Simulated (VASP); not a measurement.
Geometry relaxation of Cd2CuO3 (part 4 of 5)

The same run, continued: Cd2CuO3 (6 atoms in the cell); Kohn-Sham DFT of a periodic cell, PBE, VASP PAW PBE potentials, recommended, no spin polarisation (VASP 6.6.1); cutoff 520 eV, 4×4×2 k-mesh, Gaussian smearing of 0.15 eV. The structure was made by a generator; it need not be a known phase.

Geometry of the input (Å; fractional positions):
```
3.9786  0.0000  0.0000
-1.9893  3.4456  0.0000
0.0000  0.0000  6.4699
Cd 0.3333  0.6667  0.0000
Cd 0.6667  0.3333  0.0000
Cu 0.0000  0.0000  0.0000
O  0.0000  0.0000  0.2603
O  0.0000  0.0000  0.7397
O  0.0000  0.0000  0.5000
```

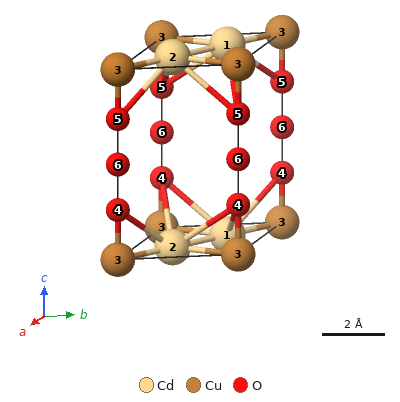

*The input geometry (ball-and-stick view of the cell of the calculation, seen slightly off an axis; atoms are numbered from 1 in the order of the input). An atom can appear more than once, as a periodic image.*

### Parts of OUTCAR, continued
```
 k-point     2 :       0.2500    0.0000    0.0000
  band No.  band energies     occupation
      1     -20.1362      2.00000
      2     -18.6768      2.00000
      3     -15.9298      2.00000
      4     -14.9855      2.00000
      5     -14.5298      2.00000
      6     -14.5219      2.00000
      7     -14.2445      2.00000
      8     -10.2824      2.00000
      9     -10.1703      2.00000
     10     -10.1415      2.00000
     11      -9.8535      2.00000
     12      -9.7958      2.00000
     13      -9.5520      2.00000
     14      -9.4376      2.00000
     15      -9.4350      2.00000
     16      -9.3463      2.00000
     17      -9.2652      2.00000
     18      -7.2822      2.00000
     19      -7.2109      2.00000
     20      -4.4245      2.00000
     21      -4.1648      2.00000
     22      -3.1827      2.00000
     23      -2.9372      2.00000
     24      -1.4337      2.00000
     25      -1.1342      2.00000
     26      -0.1026      1.76860
     27       0.3737      0.00099
     28       1.5566      0.00000
     29       2.1509      0.00000
     30       5.0677      0.00000
     31      94.0039      0.00000

 k-point     3 :       0.5000    0.0000    0.0000
  band No.  band energies     occupation
      1     -20.1342      2.00000
      2     -18.6745      2.00000
      3     -15.9275      2.00000
      4     -14.9866      2.00000
      5     -14.9849      2.00000
      6     -14.5453      2.00000
      7     -14.5267      2.00000
      8     -14.2240      2.00000
      9     -10.3403      2.00000
     10     -10.2753      2.00000
     11     -10.0712      2.00000
     12      -9.8792      2.00000
     13      -9.7706      2.00000
     14      -9.4872      2.00000
     15      -9.4870      2.00000
     16      -9.3198      2.00000
     17      -9.1916      2.00000
     18      -9.1742      2.00000
     19      -7.2549      2.00000
     20      -6.2494      2.00000
     21      -5.8526      2.00000
     22      -4.3130      2.00000
     23      -3.4554      2.00000
     24      -3.0748      2.00000
     25      -1.8091      2.00000
     26      -1.6815      2.00000
     27      -0.0960      1.74329
     28       0.2448      0.03758
     29       1.3128      0.00000
     30       2.4511      0.00000
     31       2.9158      0.00000

 k-point     4 :       0.2500    0.2500    0.0000
  band No.  band energies     occupation
      1     -20.1356      2.00000
      2     -18.6741      2.00000
      3     -15.9275      2.00000
      4     -14.9853      2.00000
      5     -14.5405      2.00000
      6     -14.2256      2.00000
      7     -10.4661      2.00000
      8     -10.0904      2.00000
      9     -10.0743      2.00000
     10      -9.9135      2.00000
     11      -9.7056      2.00000
     12      -9.5320      2.00000
     13      -9.4220      2.00000
     14      -9.3991      2.00000
     15      -9.3050      2.00000
     16      -9.0736      2.00000
     17      -7.2594      2.00000
     18      -6.5129      2.00000
     19      -5.0577      2.00000
     20      -4.7936      2.00000
     21      -3.3258      2.00000
     22      -3.2291      2.00000
     23      -3.1203      2.00000
     24      -3.0359      2.00000
     25      -0.6765      2.00000
     26      -0.1132      1.80502
     27       0.0044      1.14895
     28       3.0977      0.00000
     29       3.3017      0.00000
     30       3.7722      0.00000
     31      57.3168      0.00000

 k-point     5 :       0.0000    0.0000    0.5000
  band No.  band energies     occupation
      1     -20.0488      2.00000
      2     -18.9239      2.00000
      3     -15.1413      2.00000
      4     -14.9845      2.00000
      5     -14.8877      2.00000
      6     -14.5171      2.00000
      7     -14.5170      2.00000
      8     -10.4952      2.00000
      9      -9.9129      2.00000
     10      -9.9129      2.00000
     11      -9.8250      2.00000
     12      -9.8250      2.00000
     13      -9.8221      2.00000
     14      -9.8221      2.00000
     15      -9.3756      2.00000
     16      -9.3756      2.00000
     17      -9.2951      2.00000
     18      -8.4419      2.00000
     19      -5.6261      2.00000
     20      -3.8844      2.00000
     21      -3.8837      2.00000
     22      -3.3672      2.00000
     23      -3.3664      2.00000
     24      -2.9749      2.00000
     25      -0.1878      1.95444
     26      -0.1869      1.95355
     27       0.6385      0.00000
     28       1.4271      0.00000
     29       1.4304      0.00000
     30       1.5968      0.00000
     31       2.3354      0.00000

 k-point     6 :       0.2500    0.0000    0.5000
  band No.  band energies     occupation
      1     -20.0484      2.00000
      2     -18.9187      2.00000
      3     -15.1352      2.00000
      4     -14.9856      2.00000
      5     -14.8772      2.00000
      6     -14.5298      2.00000
      7     -14.5219      2.00000
      8     -10.2964      2.00000
      9     -10.2253      2.00000
     10     -10.1702      2.00000
     11      -9.8538      2.00000
     12      -9.7922      2.00000
     13      -9.5991      2.00000
     14      -9.4373      2.00000
     15      -9.4274      2.00000
     16      -9.3463      2.00000
     17      -9.2669      2.00000
     18      -8.2663      2.00000
     19      -5.6534      2.00000
     20      -4.0035      2.00000
     21      -3.8979      2.00000
     22      -3.5883      2.00000
     23      -3.5571      2.00000
     24      -2.8777      2.00000
     25      -0.3614      1.99972
     26      -0.2529      1.99105
     27      -0.1726      1.93653
     28       1.3030      0.00000
     29      13.6417      0.00000
     30      83.0259      0.00000
     31     100.2073      0.00000

 k-point     7 :       0.5000    0.0000    0.5000
  band No.  band energies     occupation
      1     -20.0469      2.00000
      2     -18.9149      2.00000
      3     -15.1348      2.00000
      4     -14.9866      2.00000
      5     -14.9850      2.00000
      6     -14.8681      2.00000
      7     -14.5452      2.00000
      8     -14.5267      2.00000
      9     -10.3969      2.00000
     10     -10.2754      2.00000
     11     -10.0712      2.00000
     12      -9.8797      2.00000
     13      -9.7518      2.00000
     14      -9.5397      2.00000
     15      -9.4875      2.00000
     16      -9.3199      2.00000
     17      -9.1918      2.00000
     18      -9.1741      2.00000
     19      -8.0165      2.00000
     20      -5.7780      2.00000
     21      -4.2792      2.00000
     22      -4.0916      2.00000
     23      -3.9168      2.00000
     24      -3.7938      2.00000
     25      -2.8074      2.00000
     26      -0.9513      2.00000
     27      -0.3123      1.99849
     28      -0.1777      1.94317
     29       0.1193      0.37051
     30       2.4757      0.00000
     31       4.8777      0.00000

 k-point     8 :       0.2500    0.2500    0.5000
  band No.  band energies     occupation
      1     -20.0464      2.00000
      2     -18.9150      2.00000
      3     -15.1340      2.00000
      4     -14.9861      2.00000
      5     -14.8688      2.00000
      6     -14.5405      2.00000
      7     -14.5328      2.00000
      8     -10.5275      2.00000
      9     -10.0903      2.00000
     10     -10.0823      2.00000
     11      -9.8998      2.00000
     12      -9.7059      2.00000
     13      -9.5280      2.00000
     14      -9.4284      2.00000
     15      -9.4220      2.00000
     16      -9.3050      2.00000
     17      -9.0735      2.00000
     18      -8.0420      2.00000
     19      -5.6204      2.00000
     20      -4.5646      2.00000
     21      -4.0497      2.00000
     22      -3.9545      2.00000
     23      -3.5567      2.00000
     24      -2.8075      2.00000
     25      -0.3064      1.99818
     26      -0.2376      1.98644
     27       2.3420      0.00000
     28       2.6045      0.00000
     29       2.9095      0.00000
     30       3.8335      0.00000
     31      85.0448      0.00000

[... ionic steps 4 to 12 ...]

--------------------------------------- Ionic step       13  -------------------------------------------

 number of electron      52.9999995 magnetization

------------------------ aborting loop because EDIFF is reached ----------------------------------------

  FORCE on cell =-STRESS in cart. coord.  units (eV):
  Direction    XX          YY          ZZ          XY          YZ          ZX
  --------------------------------------------------------------------------------------
  -------------------------------------------------------------------------------------
  Total        0.1735006      0.1735006      0.7109875      0.0000000     -0.0000000      0.0000000
  in kB        2.1067414      2.1067414      8.6332081      0.0000000     -0.0000000      0.0000000
  external PRESSURE =       4.2822303 kB  Pullay stress =       0.0000000 kB

 VOLUME and BASIS-vectors are now :
 -----------------------------------------------------------------------------
  energy-cutoff  :      520.00
  volume of cell :      131.95
      direct lattice vectors                 reciprocal lattice vectors
     4.722293869 -0.000000000 -0.000000000     0.211761493  0.122260555 -0.000000000
    -2.361146934  4.089626454  0.000000000    -0.000000000  0.244521110 -0.000000000
    -0.000000000  0.000000000  6.832248882     0.000000000 -0.000000000  0.146364692

 POSITION                                       TOTAL-FORCE (eV/Angst)
 -----------------------------------------------------------------------------------
     -0.00000      2.72642      0.00000        -0.000000     -0.000000     -0.000000
      2.36115      1.36321      0.00000        -0.000000     -0.000000      0.000000
      4.72229      0.00000      0.00000        -0.000000     -0.000000      0.000000
      0.00000      0.00000      1.81267         0.000000     -0.000000     -0.064391
      2.36115      4.08963      5.01957        -0.000000      0.000000      0.064391
      4.72229      0.00000      3.41612        -0.000000     -0.000000      0.000000
 -----------------------------------------------------------------------------------
    total drift:                                0.000000     -0.000000      0.000000

  FREE ENERGIE OF THE ION-ELECTRON SYSTEM (eV)
  ---------------------------------------------------
  free  energy   TOTEN  =       -16.8226462293 eV

  energy  without entropy=      -16.6946927852  energy(sigma->0) =      -16.75866951

--------------------------------------- Ionic step       14  -------------------------------------------

 number of electron      52.9999996 magnetization

------------------------ aborting loop because EDIFF is reached ----------------------------------------

  FORCE on cell =-STRESS in cart. coord.  units (eV):
  Direction    XX          YY          ZZ          XY          YZ          ZX
  --------------------------------------------------------------------------------------
  -------------------------------------------------------------------------------------
  Total       -0.0564321     -0.0564321      0.5399038      0.0000000      0.0000000     -0.0000000
  in kB       -0.6852118     -0.6852118      6.5556427      0.0000000      0.0000000     -0.0000000
  external PRESSURE =       1.7284064 kB  Pullay stress =       0.0000000 kB

 VOLUME and BASIS-vectors are now :
 -----------------------------------------------------------------------------
  energy-cutoff  :      520.00
  volume of cell :      131.95
      direct lattice vectors                 reciprocal lattice vectors
     4.722803431 -0.000000000 -0.000000000     0.211738645  0.122247364 -0.000000000
    -2.361401716  4.090067748  0.000000000    -0.000000000  0.244494728 -0.000000000
    -0.000000000  0.000000000  6.830952783     0.000000000 -0.000000000  0.146392463

 POSITION                                       TOTAL-FORCE (eV/Angst)
 -----------------------------------------------------------------------------------
     -0.00000      2.72671      0.00000        -0.000000      0.000000     -0.000000
      2.36140      1.36336      0.00000        -0.000000      0.000000     -0.000000
     -0.00000      0.00000      0.00000        -0.000000      0.000000     -0.000000
      0.00000      0.00000      1.81092         0.000000     -0.000000     -0.040426
     -0.00000      0.00000      5.02004         0.000000     -0.000000      0.040426
     -0.00000      0.00000      3.41548        -0.000000      0.000000     -0.000000
 -----------------------------------------------------------------------------------
    total drift:                                0.000000     -0.000000      0.000000

  FREE ENERGIE OF THE ION-ELECTRON SYSTEM (eV)
  ---------------------------------------------------
  free  energy   TOTEN  =       -16.8226803774 eV

  energy  without entropy=      -16.6946640585  energy(sigma->0) =      -16.75867222

--------------------------------------- Ionic step       15  -------------------------------------------

 number of electron      52.9999984 magnetization

 Free energy of the ion-electron system (eV)
  ---------------------------------------------------
  ext. energy  EPLUGINS =         0.00000000
  ---------------------------------------------------
  free energy    TOTEN  =       -16.82309093 eV

  energy without entropy =      -16.69500434  energy(sigma->0) =      -16.75904764

 E-fermi :  -0.1402     XC(G=0):  -8.0354     alpha+bet : -5.1182

 val. band max:       -0.1408875452   @ k =   0.5000   0.0000   0.0000
 cond. band min:      -0.1158660097   @ k =   0.2500   0.2500   0.5000
 fundamental gap:      0.0250215356
 Fermi energy:        -0.1402298947

 k-point     1 :       0.0000    0.0000    0.0000
  band No.  band energies     occupation
      1     -20.4229      2.00000
      2     -18.2558      2.00000
      3     -15.4859      2.00000
      4     -10.0119      2.00000
      5      -9.5673      2.00000
      6      -9.5673      2.00000
      7      -9.4237      2.00000
      8      -9.4237      2.00000
      9      -9.3559      2.00000
     10      -9.3559      2.00000
     11      -8.8629      2.00000
     12      -8.8629      2.00000
     13      -8.7275      2.00000
     14      -7.2106      2.00000
     15      -6.4562      2.00000
     16      -4.5015      2.00000
     17      -4.4707      2.00000
     18      -4.4705      2.00000
     19      -4.0667      2.00000
     20      -4.0664      2.00000
     21      -4.0271      2.00000
     22      -4.0270      2.00000
     23      -1.5516      2.00000
     24      -1.5512      2.00000
     25      -0.7198      2.00000
     26      -0.7193      2.00000
     27       0.0275      0.11381
     28       1.2173      0.00000
     29       3.2118      0.00000
     30       3.2118      0.00000
     31       4.5234      0.00000

 k-point     2 :       0.2500    0.0000    0.0000
  band No.  band energies     occupation
      1     -20.4195      2.00000
      2     -18.2534      2.00000
      3     -15.4776      2.00000
      4      -9.9927      2.00000
      5      -9.8595      2.00000
      6      -9.7936      2.00000
      7      -9.4844      2.00000
      8      -9.4011      2.00000
      9      -9.0466      2.00000
     10      -8.9712      2.00000
     11      -8.9124      2.00000
     12      -8.8059      2.00000
     13      -8.7214      2.00000
     14      -7.1770      2.00000
     15      -6.1613      2.00000
     16      -4.5773      2.00000
     17      -4.5111      2.00000
     18      -4.4656      2.00000
     19      -4.2843      2.00000
     20      -4.1923      2.00000
     21      -3.8815      2.00000
     22      -3.8370      2.00000
     23      -1.6433      2.00000
     24      -1.5615      2.00000
     25      -1.5256      2.00000
     26      -0.9499      2.00000
     27      -0.0543      0.41789
     28       0.7701      0.00000
     29       1.7881      0.00000
     30       2.0650      0.00000
     31       4.6227      0.00000
```

The PBE cell relaxation behind this (6 atoms in its input) needed 3.9 min of wall time on one MPI rank of Intel Xeon Platinum 8488C (Sapphire Rapids). Launch command: `mpirun -np 1 vasp_std > vasp.out`. The host was shared with other jobs, which can slow a run.
